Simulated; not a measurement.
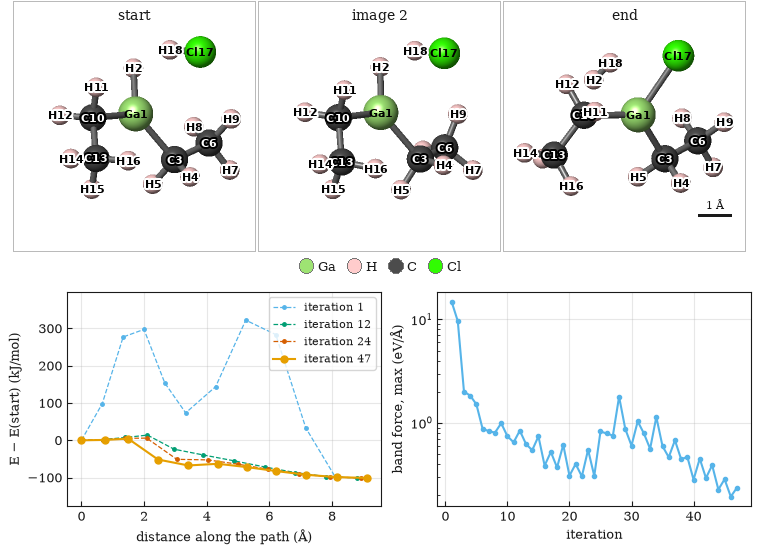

A nudged-elastic-band calculation for C4H12ClGa. Images are numbered from 0 (start) to 10 (end). The plot follows the band through its iterations. A ball-and-stick model, seen from a free direction.

Computed with an electronic-structure code, RKS PBE/def2-SVP. Run with 9 movable images; climbing image from the first iteration; force threshold 0.05 eV/Å; iteration limit 47; optimiser L-BFGS; starting path through a guess of the saddle point.

Question: Did the band converge, and can the barrier be trusted?

Answer: The result isn't final. The band hadn't converged when the run stopped after 47 iterations. The largest component of the band force went from 15 to 0.24 eV/Å. The barrier read from it is provisional, though the highest image hardly moved in the last two iterations. The first iteration put the highest image at 322.3 kJ/mol. The highest point, image 2, lies 4.4 kJ/mol above the start and 105.2 kJ/mol above the end; the end is at −100.9 kJ/mol relative to the start. The profile has 2 maxima (images 2, 5) with a dip at image 4 (−67.5 kJ/mol), which on an unconverged band is provisional.

The PBE/def2-SVP path search behind this (18 atoms in its input) lasted 19 min of wall time on 4 threads of Intel Xeon Platinum 8259CL (Skylake/Cascade Lake), with a peak memory of 0.3 GiB. The host was shared, so the time is rough. The program was a development build.
